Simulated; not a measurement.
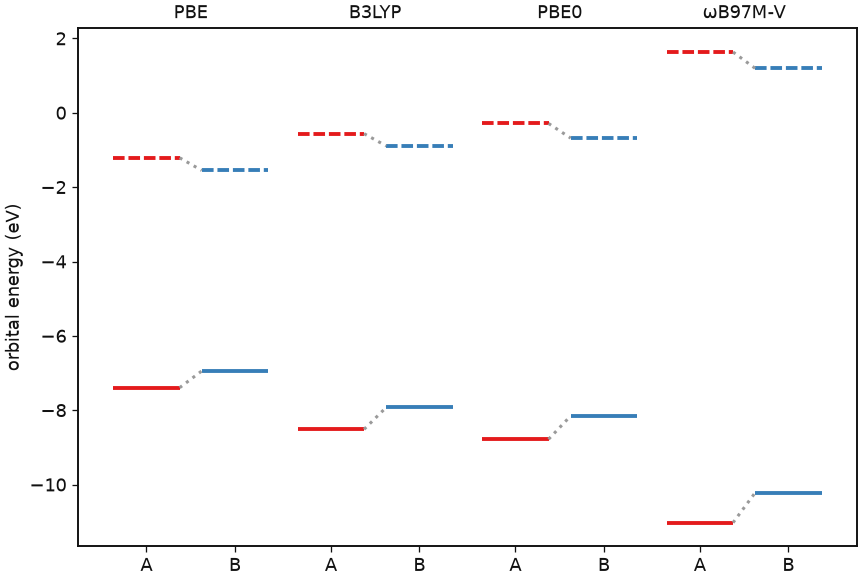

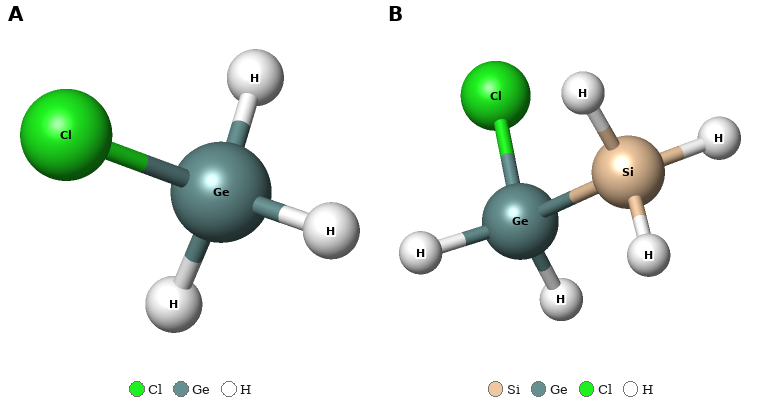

One change: A, GeH₃Cl (SMILES [Cl][GeH3]), becomes B, GeSiH₅Cl (SMILES [SiH3][GeH2][Cl]). H on Ge is replaced by SiH₃. HOMO (solid) and LUMO (dashed) computed in def2-TZVPP at PBE0-D4/def2-TZVP geometries, both minima by their frequencies, gas phase. Empty levels above zero depend strongly on the basis.

Q: What does the change do to HOMO and LUMO?

A: PBE: the HOMO rises by 0.45 eV, the LUMO falls by 0.34 eV, and the separation goes from 6.18 to 5.39 eV. B3LYP: the HOMO rises by 0.59 eV, the LUMO falls by 0.33 eV, and the separation goes from 7.95 to 7.03 eV. PBE0: the HOMO rises by 0.63 eV, the LUMO falls by 0.39 eV, and the separation goes from 8.49 to 7.47 eV. ωB97M-V: the HOMO rises by 0.81 eV, the LUMO falls by 0.44 eV, and the separation goes from 12.66 to 11.41 eV.

Q: Do the functionals agree on the effect?

A: They agree on the direction for both levels; the HOMO shift lies between 0.45 and 0.81 eV and the LUMO shift between −0.44 and −0.33 eV, while the separations themselves differ by up to 6.5 eV between functionals.
